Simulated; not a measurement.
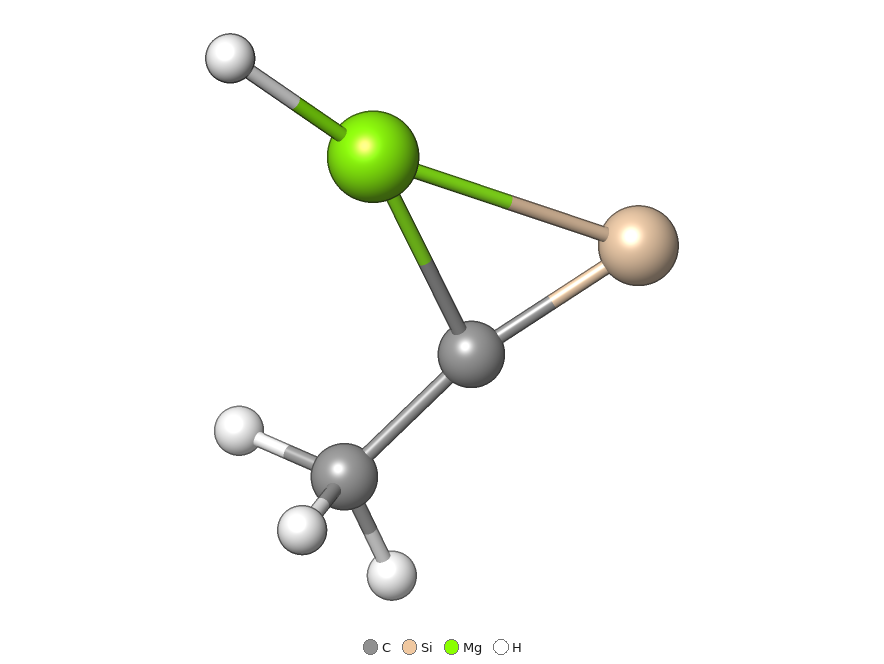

The geometry was computed by an optimisation with PBE0-D4/def2-TZVP. No frequency run is at hand to confirm it as a minimum. Level of theory: RKS PBE0-D4/def2-TZVPP.

Computed properties:

The species is C₂H₄MgSi.
- HOMO energy (Kohn–Sham orbital): −6.41 eV
- LUMO energy (Kohn–Sham orbital): −1.85 eV
- HOMO–LUMO gap: 4.56 eV
- dispersion correction: −14.8 kJ/mol

Cost: the PBE0-D4/def2-TZVPP run behind this (8 atoms in its input) took 4.9 s (wall time) on 2 threads of Intel Xeon Platinum 8175M. The host was shared, and the program was a development build.
